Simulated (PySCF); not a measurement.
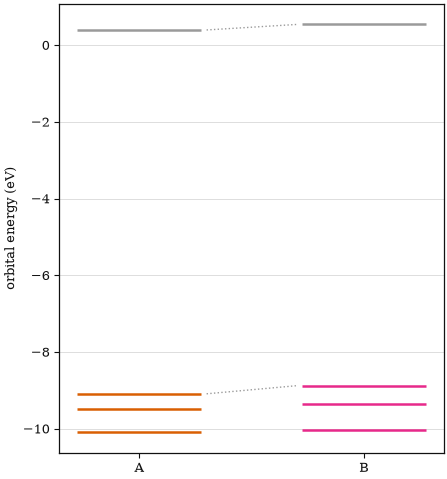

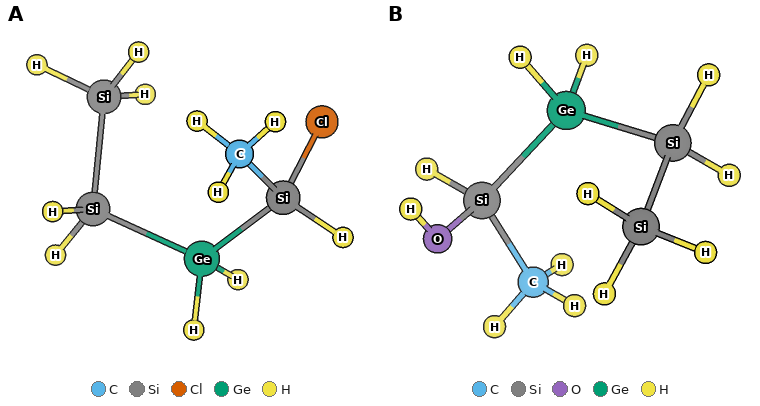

Related molecules: A is CH₁₁ClGeSi₃, SMILES C[Si@H](Cl)[GeH2][SiH2][SiH3], singlet; B is CH₁₂GeOSi₃, SMILES C[Si@@H](O)[GeH2][SiH2][SiH3], singlet. Frontier orbital energies, CAM-B3LYP/def2-SVPD in PySCF, at a GFN2-xTB geometry (no frequency check); drawn are at most three filled levels and, in grey, the LUMO with any level within 0.03 eV of it; dotted lines join the HOMOs and the LUMOs.

### What does the change do to the frontier levels?

From A to B the HOMO rises by 0.21 eV and the LUMO rises by 0.14 eV, so the separation goes from 9.48 to 9.42 eV.

Caveats, for all or some of the runs: empty levels above zero depend strongly on the basis; one conformer of a flexible molecule; the tight-binding geometry is rougher than a DFT one and adds to the error.

Timing: of two timed runs behind this (TDDFT CAM-B3LYP/def2-SVPD; inputs of 17 to 18 atoms), the shorter took 2.2 min of wall time and the longer 2.4 min, on one thread of Arm Neoverse N1. The hosts were shared with other jobs, which can slow a run.
